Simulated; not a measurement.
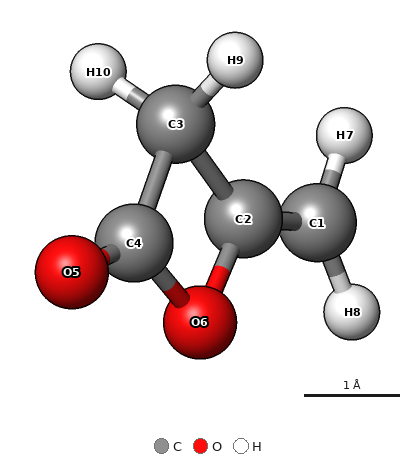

Figure 1. The structure (ball-and-stick view, seen at a tilt; atoms are numbered from 1 in the order of the input). Bond lengths as drawn: C–C 1.31 to 1.52 Å, C–H 1.08 to 1.09 Å and C–O 1.18 to 1.40 Å.

Run report: C₄H₄O₂, single-point calculation

- system: C₄H₄O₂ (diketene), SMILES C=C1CC(=O)O1
- method: HF/STO-3G, RHF

The geometry comes from this level: PBE0-D4/def2-TZVP.

## Input
```yaml
crystal:
  periodic: [false, false, false]
  atoms:
    - symbol: C
      position_ang: [-0.423440, -1.698760, 0.331040]
    - symbol: C
      position_ang: [-0.251690, -0.429010, 0.037440]
    - symbol: C
      position_ang: [0.810580, 0.627660, 0.086270]
    - symbol: C
      position_ang: [-0.293510, 1.489720, -0.502350]
    - symbol: O
      position_ang: [-0.471460, 2.597690, -0.863070]
    - symbol: O
      position_ang: [-1.202150, 0.444380, -0.505290]
    - symbol: H
      position_ang: [0.393710, -2.270090, 0.748410]
    - symbol: H
      position_ang: [-1.373830, -2.186920, 0.161940]
    - symbol: H
      position_ang: [1.143130, 0.938730, 1.076680]
    - symbol: H
      position_ang: [1.668670, 0.486610, -0.571060]
basis:
  gaussian:
    orbitals: STO-3G
hamiltonian:
  xc: hf
accuracy: high
output: {orbitals: {seedname: orbitals}}
```

Machine: 1 thread of Arm Neoverse V1, 24 GiB of memory available, shared host.

Launched with:
```bash
dft run job.yaml --threads 1 --pin off --max-ram 3480MiB --events-out events.jsonl --progress --plain --runs-dir runs
```

## Output
```
Functional definition: HF
  name "HF"
  exchange = exact_x
  correlation = 0
737 factors; integrals over basis functions are off by at most 2.4e-9 eV
mean field evaluation 1: about -8146.3621 eV, gradient 4.0e1 eV
mean field evaluation 2: about -8146.6126 eV, gradient 4.0e1 eV
mean field evaluation 4: about -8151.6561 eV, gradient 3.4e0 eV
mean field evaluation 8: about -8151.7346 eV, gradient 1.5e-1 eV
mean field -8151.73468865 eV, -299.5707243635 hartree, gradient 1.4e-8 eV, S^2 0.000000; 0 other end points of the search recorded, 0 dependent functions left out
reference -8151.73468865 eV, -299.5707243635 hartree; 22, 22 occupied and 12, 12 virtual orbitals, 737 factors
Total energy: -8151.73468865 eV, -299.5707243635 hartree
```

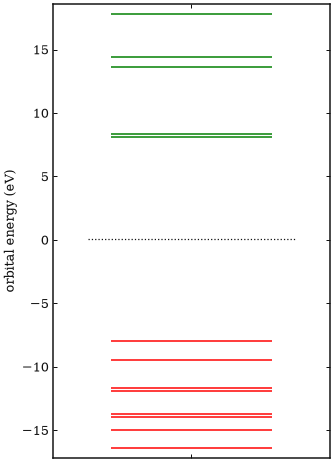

Figure 2. Orbital energies near the frontier; the dotted line parts filled from empty levels, and levels within 0.02 eV of each other stand side by side. Highest filled −7.97 eV, lowest empty 8.08 eV, 16.05 eV apart.

## Results in brief

```json
{"quantity": "outcome", "value": "converged"}
{"quantity": "total energy", "value": "−299.570724 hartree"}
{"quantity": "basis functions", "value": "34"}
{"quantity": "SCF solution under orbital rotations", "value": "stable"}
{"quantity": "HOMO", "value": "−7.97 eV"}
{"quantity": "LUMO", "value": "8.08 eV"}
{"quantity": "peak memory", "value": "0.082 GiB"}
```

Time and hardware: the run behind this (10 atoms in its input) took 0.42 s (wall time) on one thread of Arm Neoverse V1. The machine was shared with other jobs. The program was a development build.
